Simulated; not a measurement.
# hcp Ru(0001) / hcp Re(0001) interface: specific resistance, part 2 of 3

Aim: the specific resistance of the hcp Ru(0001) / hcp Re(0001) interface.

unnamed code; plane-wave DFT, PBE, PAW files; ballistic transport by layer matching (Landauer), zero bias; PAW set soft_1 (the session's first sound run).

So far, T over the leads' mean channel count: step 3 (resistance: PBE) 0.659; step 5 (least span asked of the mesh across the current 40 Å) 0.673.

**6. Transmission: LDA**

The functional changes to LDA at the same atoms, which shifts d bands against the Fermi level. To save time only the energies from -0.06 to 0.06 eV are solved. The mesh is 52×52 and the cutoff, the files' own for this level, 420 eV.

This step: plane-wave DFT, LDA, PAW files; ballistic transport by layer matching (Landauer), zero bias; PAW set soft_1.

Input file input.yaml:

```yaml
crystal:
  lattice:
    - [2.7333, 0.0, 0.0]
    - [-1.36665, 2.3671072362, 0.0]
    - [0.0, 0.0, 52.467193596]
  atoms:
    - { symbol: Ru, position: [0.0, 0.0, 0.019059529] }
    - { symbol: Ru, position: [0.3333333333, 0.6666666667, 0.059048062] }
    - { symbol: Ru, position: [0.0, 0.0, 0.099036595] }
    - { symbol: Ru, position: [0.3333333333, 0.6666666667, 0.139025128] }
    - { symbol: Ru, position: [0.0, 0.0, 0.179013661] }
    - { symbol: Ru, position: [0.3333333333, 0.6666666667, 0.219002194] }
    - { symbol: Ru, position: [0.0, 0.0, 0.258990727] }
    - { symbol: Ru, position: [0.3333333333, 0.6666666667, 0.29897926] }
    - { symbol: Ru, position: [0.0, 0.0, 0.338967793] }
    - { symbol: Ru, position: [0.3333333333, 0.6666666667, 0.378956326] }
    - { symbol: Ru, position: [0.0, 0.0, 0.418944859] }
    - { symbol: Ru, position: [0.3333333333, 0.6666666667, 0.458933392] }
    - { symbol: Re, position: [0.0, 0.0, 0.5006000587] }
    - { symbol: Re, position: [0.3333333333, 0.6666666667, 0.543944859] }
    - { symbol: Re, position: [0.0, 0.0, 0.5872896593] }
    - { symbol: Re, position: [0.3333333333, 0.6666666667, 0.6306344597] }
    - { symbol: Re, position: [0.0, 0.0, 0.67397926] }
    - { symbol: Re, position: [0.3333333333, 0.6666666667, 0.7173240603] }
    - { symbol: Re, position: [0.0, 0.0, 0.7606688607] }
    - { symbol: Re, position: [0.3333333333, 0.6666666667, 0.804013661] }
    - { symbol: Re, position: [0.0, 0.0, 0.8473584614] }
    - { symbol: Re, position: [0.3333333333, 0.6666666667, 0.8907032617] }
    - { symbol: Re, position: [0.0, 0.0, 0.934048062] }
    - { symbol: Re, position: [0.3333333333, 0.6666666667, 0.9773928624] }
kpoints:
  mp_grid: { grid: [16, 16, 1] }
hamiltonian:
  xc: lda
  pseudopotentials: { kind: paw, paw: { folder: soft_1 }, xc_functional: pbe }
scf:
  occupations: { method: fermi_dirac, width: 0.1 }
output:
  transmission:
    leads: [[5, 7], [17, 19]]
    kmesh: [52, 52]
    e_range: [-0.06, 0.06]
    de: 0.04
  write_potential: true
  write_density: true
  volumetric_format: npy
```

Started as:

```sh
$ dft run input.yaml --threads 4 --pin off --max-ram 15360MiB --backend cpu --events-out ev --progress --plain --runs-dir out
```

Numbers of over 12 decimals in the logs are rounded to 6 here.

Output:

```text
[...]
Crystal: 24 atoms, lattice volume = 339.463 Å³
Basis set: ecut = 420 eV, 6685 PW (Γ)
Bands: 224, of which v1, the nominal top of the filled ones, is band 186 counted from 1 (185 counted from 0)
Symmetry: 12 space group operations
[...]
k-points: 30 of 256
[...]
SCF iter   1: F=—  HF=-196435.588335 eV  |F-HF|=—  |Δ(HF+E_count)|=         —  Δρ=1.80e-1  dr2=6.72e3  ethr=3.10e-3  ⟨swp⟩=5.0  Hψ=21146  notcnv=0  defer=12
[...]
SCF iter  11: F=-196402.777578 eV  HF=-196402.777578 eV  |F-HF|=1.97e-8  |Δ(HF+E_count)|=   5.59e-9  Δρ=3.85e-7  dr2=1.99e-8  ethr=2.69e-11  ⟨swp⟩=5.7  Hψ=16473  notcnv=0
SCF 1 converged in 11 iterations: F = -196402.777578 eV  dr2 = 1.99e-8
[...]
transmission: 1441 of 14364 steps passed
transmission: 2874 of 14364 steps passed
[...]
transmission: 14364 of 14364 steps passed
SCF converged after 11 iterations
Free energy (F): -196402.777578 eV
[...]
Internal energy: -196402.144698 eV  (E = F + TS)
E sigma→0 (E₀):  -196402.461138 eV
Entropy (-TS):   -0.632880 eV (-26.370 meV/atom)
Fermi energy:    23.391063 eV
[...]
--- Band table (eV; the first three rows and the last of 30) ---
  k-point 0: bands = [... 182 lower, 22.1718, 22.2671, 22.2671, 22.4198, 22.4198, 22.5017, 22.5017, 22.5104, ... 34 higher]
  k-point 1: bands = [... 182 lower, 22.1304, 22.1958, 22.2421, 22.3582, 22.3899, 22.4742, 22.4817, 22.5291, ... 34 higher]
  k-point 2: bands = [... 182 lower, 22.2256, 22.3019, 22.3062, 22.3559, 22.3884, 22.4107, 22.4735, 22.4971, ... 34 higher]
  k-point 29: bands = [... 182 lower, 23.2358, 23.6874, 23.6895, 24.2703, 24.2807, 24.3302, 24.3665, 24.3930, ... 34 higher]
--- Transmission ---
  basis      : 55 plane waves across, 57 finite elements along
  points     : 252, standing for a mesh of 52 x 52
[...]
channels       : 1.453402e0 a spin
[...]
slowest decay  : 0.0378 /Å at (0.3077, 0.0192)
[...]
channels       : 1.343935e0 a spin
[...]
slowest decay  : 0.0478 /Å at (0.1346, 0.0769)
  junction   : crystal 0 to crystal 1, 13.24 to 34.92 Å
    transmission   : 9.213430e-1 a spin
[...]
```

Wall time 1.7 min (4 threads of Arm Neoverse V1, shared host); peak memory 2.6 GiB; 6.5 min of CPU time.

Numbers from this step:

```
free energy                        : -196402.7776 eV
energy at zero smearing            : -196402.4611 eV
Fermi energy                       : 23.39 eV
step of the lead's potential       : 1.6 meV
step of the upper lead's potential : 5 meV
```

Per spin. Transmission, zone mean against energy, zero at the Fermi level:

```csv
energy (eV),"transmission, zone mean"
-0.0600,0.921
-0.0200,0.921
0.0200,0.911
0.0600,0.905
```

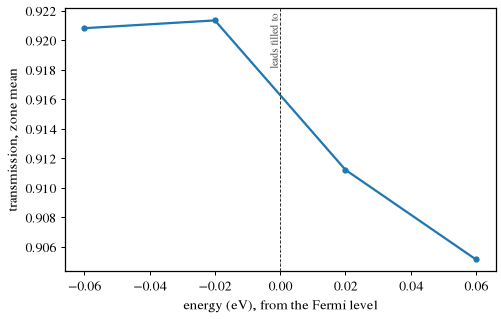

Transmission, zone mean, plotted against energy.

Over the solved energies the transmission per spin lies between 0.905 and 0.921, out of 1.42 channels of the lead on average (up to 1.45).

**7. Resistance: LDA**

This step: plane-wave DFT, LDA, PAW files; ballistic transport by layer matching (Landauer), zero bias; specific resistance of one interface, 1/T less the mean of the leads' 1/N; PAW set soft_1.

Numbers from this step:

```yaml
area_resistance: 0.3078 fΩ m²
t_over_the_leads_mean_channel_count: 0.6623
twice_the_interface_resistance_2ar_or_2ar_star_for_magnets: 0.6157 fΩ m²
```

Twice the interface resistance is 0.616 fΩ m² here, against 0.626 in the first run; 66.2 % of the two leads' mean channel count pass, 65.9 % before.

**8. Transmission: r2SCAN, cutoff 500 eV**

The same with r2SCAN, the dearer rung. To save time only the energies from -0.06 to 0.06 eV are solved. The mesh is 52×52 and the cutoff, the files' own for this level, 500 eV.

This step: plane-wave DFT, r2SCAN, PAW files; ballistic transport by layer matching (Landauer), zero bias; PAW set soft_1.

Changes to input.yaml since step 6:

```diff
@@ -33,4 +33,4 @@
 hamiltonian:
-  xc: lda
-  pseudopotentials: { kind: paw, paw: { folder: soft_1 }, xc_functional: pbe }
+  xc: r2scan
+  pseudopotentials: { kind: paw, paw: { folder: soft_1 } }
 scf:
```

Output:

```text
[...]
Crystal: 24 atoms, lattice volume = 339.463 Å³
Basis set: ecut = 500 eV, 8387 PW (Γ), exchange–correlation on 80×80×1536 points (64 copies of the dense FFT grid, shifted against one another)
Bands: 224, of which v1, the nominal top of the filled ones, is band 186 counted from 1 (185 counted from 0)
Symmetry: 12 space group operations
[...]
k-points: 30 of 256
[...]
SCF iter   1: F=—  HF=-201298.046870 eV  |F-HF|=—  |Δ(HF+E_count)|=         —  Δρ=1.69e-1  dr2=6.33e3  dr2_τ=8.33e0  ethr=3.10e-3  ⟨swp⟩=5.0  Hψ=21764  notcnv=0  defer=14
[...]
SCF iter  15: F=-201271.705433 eV  HF=-201271.705433 eV  |F-HF|=4.13e-8  |Δ(HF+E_count)|=   2.37e-8  Δρ=2.63e-6  dr2=6.48e-8  dr2_τ=3.07e-9  ethr=2.69e-11  ⟨swp⟩=6.6  Hψ=15455  notcnv=0
SCF 1 converged in 15 iterations: F = -201271.705433 eV  dr2 = 6.48e-8
[...]
transmission: 1415 of 14112 steps passed
transmission: 2823 of 14112 steps passed
[...]
transmission: 14112 of 14112 steps passed
SCF converged after 15 iterations
Free energy (F): -201271.705433 eV
[...]
Internal energy: -201271.107759 eV  (E = F + TS)
E sigma→0 (E₀):  -201271.406596 eV
Entropy (-TS):   -0.597674 eV (-24.903 meV/atom)
Fermi energy:    23.569285 eV
[...]
--- Band table (eV; the first three rows and the last of 30) ---
  k-point 0: bands = [... 182 lower, 22.3049, 22.4295, 22.4295, 22.5654, 22.5904, 22.5904, 22.6422, 22.6422, ... 34 higher]
  k-point 1: bands = [... 182 lower, 22.2597, 22.3287, 22.4020, 22.5114, 22.5493, 22.6033, 22.6292, 22.6491, ... 34 higher]
  k-point 2: bands = [... 182 lower, 22.3929, 22.4238, 22.4647, 22.5280, 22.5348, 22.5724, 22.5836, 22.6212, ... 34 higher]
  k-point 29: bands = [... 182 lower, 23.4145, 23.8873, 23.8902, 24.4948, 24.4983, 24.5516, 24.5892, 24.6142, ... 34 higher]
--- Transmission ---
  basis      : 61 plane waves across, 56 finite elements along
  points     : 252, standing for a mesh of 52 x 52
[...]
channels       : 1.466716e0 a spin
[...]
slowest decay  : 0.0337 /Å at (0.3077, 0.0192)
[...]
channels       : 1.326183e0 a spin
[...]
slowest decay  : 0.0345 /Å at (0.0192, 0.0192)
  junction   : crystal 0 to crystal 1, 13.24 to 34.92 Å
    transmission   : 9.077115e-1 a spin
[...]
```

The job ended after 3.1 min (4 threads; peak memory 3.7 GiB; 12 min of CPU time).

This step gave:

```
free energy                        : -201271.7054 eV
energy at zero smearing            : -201271.4066 eV
Fermi energy                       : 23.57 eV
step of the lead's potential       : 2.6 meV
step of the upper lead's potential : 3.4 meV
```

Per spin. The transmission, zone mean by energy, zero at the Fermi level:

| energy (eV) | transmission, zone mean |
| --- | --- |
| -0.0600 | 0.902 |
| -0.0200 | 0.908 |
| 0.0200 | 0.897 |
| 0.0600 | 0.873 |

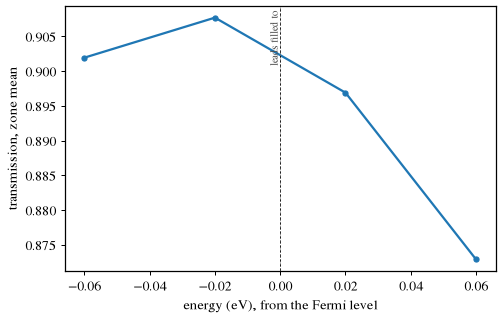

Transmission, zone mean, plotted against energy.

Over the solved energies the transmission per spin lies between 0.873 and 0.908, out of 1.42 channels of the lead on average (up to 1.47).

**9. Resistance: r2SCAN**

This step: plane-wave DFT, r2SCAN, PAW files; ballistic transport by layer matching (Landauer), zero bias; specific resistance of one interface, 1/T less the mean of the leads' 1/N; PAW set soft_1.

This step gave:

```
area resistance                                           : 0.3235 fΩ m²
T over the leads' mean channel count                      : 0.6524
twice the interface resistance (2AR, or 2AR* for magnets) : 0.6470 fΩ m²
```

Twice the interface resistance is 0.647 fΩ m² here, against 0.626 in the first run; 65.2 % of the two leads' mean channel count pass, 65.9 % before.

**10. Transmission: PBE on the lower metal's lattice, in plane spacing 2.7058 Å, lattice of Ru**

The common lattice is now the lower metal's own, which puts all the misfit on the upper one. To save time only the energies from -0.06 to 0.06 eV are solved. The mesh is 52×52 and the cutoff, the files' own for this level, 420 eV.

This step: plane-wave DFT, PBE, PAW files; ballistic transport by layer matching (Landauer), zero bias; PAW set soft_1.

The cell differs from the one that the last finished run ended in (a 2.733 → 2.706 Å, b 2.733 → 2.706 Å, c 52.467 → 53.539 Å).

Input file input.yaml:

```yaml
crystal:
  lattice:
    - [2.7058, 0.0, 0.0]
    - [-1.3529, 2.3432915376, 0.0]
    - [0.0, 0.0, 53.5390983263]
  atoms:
    - { symbol: Ru, position: [0.0, 0.0, 0.0186779388] }
    - { symbol: Ru, position: [0.3333333333, 0.6666666667, 0.0586664718] }
    - { symbol: Ru, position: [0.0, 0.0, 0.0986550048] }
    - { symbol: Ru, position: [0.3333333333, 0.6666666667, 0.1386435378] }
    - { symbol: Ru, position: [0.0, 0.0, 0.1786320707] }
    - { symbol: Ru, position: [0.3333333333, 0.6666666667, 0.2186206037] }
    - { symbol: Ru, position: [0.0, 0.0, 0.2586091367] }
    - { symbol: Ru, position: [0.3333333333, 0.6666666667, 0.2985976697] }
    - { symbol: Ru, position: [0.0, 0.0, 0.3385862027] }
    - { symbol: Ru, position: [0.3333333333, 0.6666666667, 0.3785747357] }
    - { symbol: Ru, position: [0.0, 0.0, 0.4185632687] }
    - { symbol: Ru, position: [0.3333333333, 0.6666666667, 0.4585518017] }
    - { symbol: Re, position: [0.0, 0.0, 0.5002184684] }
    - { symbol: Re, position: [0.3333333333, 0.6666666667, 0.5435632687] }
    - { symbol: Re, position: [0.0, 0.0, 0.5869080691] }
    - { symbol: Re, position: [0.3333333333, 0.6666666667, 0.6302528694] }
    - { symbol: Re, position: [0.0, 0.0, 0.6735976697] }
    - { symbol: Re, position: [0.3333333333, 0.6666666667, 0.7169424701] }
    - { symbol: Re, position: [0.0, 0.0, 0.7602872704] }
    - { symbol: Re, position: [0.3333333333, 0.6666666667, 0.8036320707] }
    - { symbol: Re, position: [0.0, 0.0, 0.8469768711] }
    - { symbol: Re, position: [0.3333333333, 0.6666666667, 0.8903216714] }
    - { symbol: Re, position: [0.0, 0.0, 0.9336664718] }
    - { symbol: Re, position: [0.3333333333, 0.6666666667, 0.9770112721] }
kpoints:
  mp_grid: { grid: [16, 16, 1] }
hamiltonian:
  xc: pbe
  pseudopotentials: { kind: paw, paw: { folder: soft_1 } }
scf:
  occupations: { method: fermi_dirac, width: 0.1 }
output:
  transmission:
    leads: [[5, 7], [17, 19]]
    kmesh: [52, 52]
    e_range: [-0.06, 0.06]
    de: 0.04
  write_potential: true
  write_density: true
  volumetric_format: npy
```

Output:

```text
[...]
Crystal: 24 atoms, lattice volume = 339.463 Å³
Basis set: ecut = 420 eV, 6689 PW (Γ)
Bands: 224, of which v1, the nominal top of the filled ones, is band 186 counted from 1 (185 counted from 0)
Symmetry: 12 space group operations
[...]
k-points: 30 of 256
[...]
SCF iter   1: F=—  HF=-201005.114712 eV  |F-HF|=—  |Δ(HF+E_count)|=         —  Δρ=1.73e-1  dr2=6.41e3  ethr=3.10e-3  ⟨swp⟩=5.0  Hψ=21003  notcnv=0  defer=13
[...]
SCF iter  11: F=-200976.125787 eV  HF=-200976.125787 eV  |F-HF|=1.72e-8  |Δ(HF+E_count)|=   2.30e-9  Δρ=3.22e-7  dr2=1.74e-8  ethr=2.69e-11  ⟨swp⟩=6.5  Hψ=12272  notcnv=0
SCF 1 converged in 11 iterations: F = -200976.125787 eV  dr2 = 1.74e-8
[...]
transmission: 1466 of 14616 steps passed
transmission: 2924 of 14616 steps passed
[...]
transmission: 14616 of 14616 steps passed
SCF converged after 11 iterations
Free energy (F): -200976.125787 eV
[...]
Internal energy: -200975.485848 eV  (E = F + TS)
E sigma→0 (E₀):  -200975.805818 eV
Entropy (-TS):   -0.639939 eV (-26.664 meV/atom)
Fermi energy:    23.761538 eV
[...]
--- Band table (eV; the first three rows and the last of 30) ---
  k-point 0: bands = [... 182 lower, 22.6126, 22.6126, 22.6645, 22.6832, 22.6832, 22.7425, 22.7425, 22.8230, ... 34 higher]
  k-point 1: bands = [... 182 lower, 22.5891, 22.5969, 22.6452, 22.6525, 22.6901, 22.7478, 22.7528, 22.8779, ... 34 higher]
  k-point 2: bands = [... 182 lower, 22.6201, 22.6276, 22.6567, 22.6579, 22.6813, 22.7455, 22.7682, 22.8416, ... 34 higher]
  k-point 29: bands = [... 182 lower, 23.4865, 23.9159, 23.9193, 24.4694, 24.4851, 24.5670, 24.6275, 24.7071, ... 34 higher]
--- Transmission ---
  basis      : 55 plane waves across, 58 finite elements along
  points     : 252, standing for a mesh of 52 x 52
[...]
channels       : 1.402367e0 a spin
[...]
slowest decay  : 0.0533 /Å at (0.3077, 0.0000)
[...]
channels       : 1.379068e0 a spin
[...]
slowest decay  : 0.0460 /Å at (0.1154, 0.0192)
  junction   : crystal 0 to crystal 1, 13.47 to 36.53 Å
    transmission   : 8.813096e-1 a spin
[...]
```

Run time: 1.7 min. Hardware: 4 threads; peak memory 2.6 GiB; 6.3 min of CPU time.

This step gave:

```yaml
free_energy: -200976.1258 eV
energy_at_zero_smearing: -200975.8058 eV
fermi_energy: 23.76 eV
cell_area: 6.340 Å²
step_of_the_lead_s_potential: 3.3 meV
step_of_the_upper_lead_s_potential: 1.3 meV
```

Per spin. The transmission, zone mean by energy, zero at the Fermi level:

| energy (eV) | transmission, zone mean |
| --- | --- |
| -0.0600 | 0.901 |
| -0.0200 | 0.881 |
| 0.0200 | 0.871 |
| 0.0600 | 0.854 |

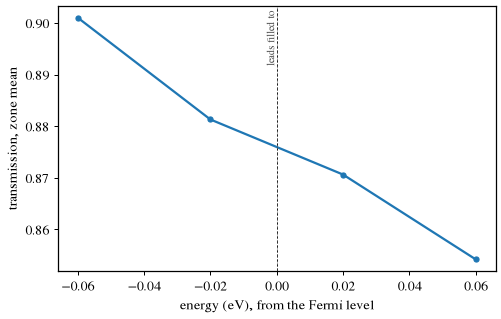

Transmission, zone mean, plotted against energy.

Over the solved energies the transmission per spin lies between 0.854 and 0.901, out of 1.39 channels of the lead on average (up to 1.42).

**11. Resistance: PBE on the lower metal's lattice**

This step: plane-wave DFT, PBE, PAW files; ballistic transport by layer matching (Landauer), zero bias; specific resistance of one interface, 1/T less the mean of the leads' 1/N; PAW set soft_1.

Numbers from this step:

```yaml
area_resistance: 0.3412 fΩ m²
t_over_the_leads_mean_channel_count: 0.6344
twice_the_interface_resistance_2ar_or_2ar_star_for_magnets: 0.6824 fΩ m²
```

Twice the interface resistance is 0.682 fΩ m² here, against 0.626 in the first run; 63.4 % of the two leads' mean channel count pass, 65.9 % before.

[end of part 2 of 3]

[Logs are printed without paths, hosts, clocks, repeated set-up lines and the standing remarks that a program may print on its own settings, such as how far it seeks lower states.]

[Hosts, paths, dates, database ids (printed as entryN), source tags and the programs' standing remarks are cut or masked in the printed files.]
